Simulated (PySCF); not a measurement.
# Ti: atomic calculation

- system: Ti, configuration 1s2 2s2 2p6 3s2 3p6 3d3 4s1, multiplicity 5.
- method: unrestricted PBE0, x2c-QZVPPall plus 1 even-tempered diffuse shell per l, spin-free X2C-1e, Gaussian nucleus (PySCF)

Input file:
```python
from pyscf import gto, scf, dft, mp, cc
import basis_set_exchange as bse
mol = gto.M(atom="Ti 0 0 0", charge=0, spin=4, symmetry="D2h",
            basis=gto.basis.parse(bse.get_basis("x2c-QZVPPall", elements=["Ti"], fmt="nwchem", augment_diffuse=1)),
            nucmod="G")
mf = dft.UKS(mol, xc="PBE0").sfx2c1e()
mf.irrep_nelec = {'Ag': (4, 3), 'B1g': (1, 0), 'B2g': (1, 0), 'B3g': (1, 0), 'B1u': (2, 2), 'B2u': (2, 2), 'B3u': (2, 2)}
mf.kernel()
```

The script is an equivalent of what the driver set up; the driver started from orbitals of its own, so the log can be shorter than this script's would be, and it computed the properties (radii, ⟨L²⟩, response) afterwards. It held the occupations shell by shell, which the script's counts by irreducible representation don't always enforce.

Output (extracts):
```
damping factor = 0
level_shift factor = 0
DIIS = <class 'pyscf.scf.diis.CDIIS'>
diis_start_cycle = 1
diis_space = 10
diis_damp = 0
SCF conv_tol = 1e-09
SCF conv_tol_grad = None
number electrons alpha = 13  beta = 9
XC functionals = PBE0
    C. Adamo and V. Barone.,  J. Chem. Phys. 110, 6158 (1999)
    M. Ernzerhof and G. E. Scuseria.,  J. Chem. Phys. 110, 5029 (1999)
cycle= 1 E= -853.527930208123  delta_E= -0.00979  |g|= 0.0158  |ddm|= 0.201
cycle= 2 E= -853.528062656422  delta_E= -0.000132  |g|= 0.0116  |ddm|= 0.0631
cycle= 3 E= -853.528114294167  delta_E= -5.16e-05  |g|= 0.0061  |ddm|= 0.0128
cycle= 4 E= -853.528126691324  delta_E= -1.24e-05  |g|= 0.00106  |ddm|= 0.00805
cycle= 5 E= -853.528127201087  delta_E= -5.1e-07  |g|= 0.000123  |ddm|= 0.0023
cycle= 6 E= -853.528127208672  delta_E= -7.59e-09  |g|= 3.22e-06  |ddm|= 0.00033
cycle= 7 E= -853.528127208684  delta_E= -1.17e-11  |g|= 9.63e-07  |ddm|= 1.15e-05
converged SCF energy = -853.528127208684  <S^2> = 6.0006634  2S+1 = 5.0002653
```

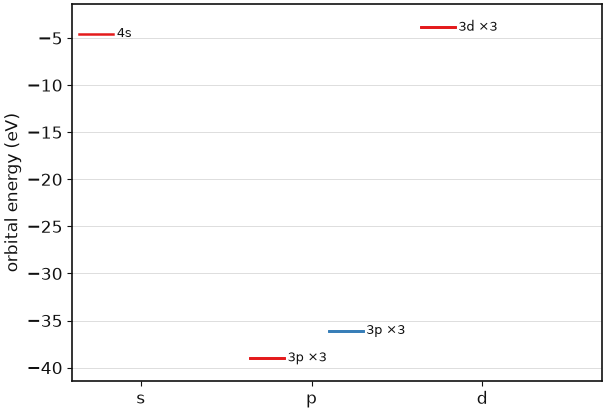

*Orbital energies of the mean field, from the top down to −39.0 eV, by angular momentum, α spin at the left of each column and β at the right; ×n counts the orbitals under one label.*

The highest filled orbital is 3d α at −3.81 eV, the lowest empty one s β at −0.925 eV.

Summary:

- outcome: converged
- total energy: −853.528127 hartree
- ⟨S²⟩: 6.001
- ⟨L²⟩: 12.01
- SCF iterations: 7
- hardware: 1 CPU thread, shared host
- CPU time: 7.2 s (integrals apart)

Notes:

This is not the ground configuration of the species.
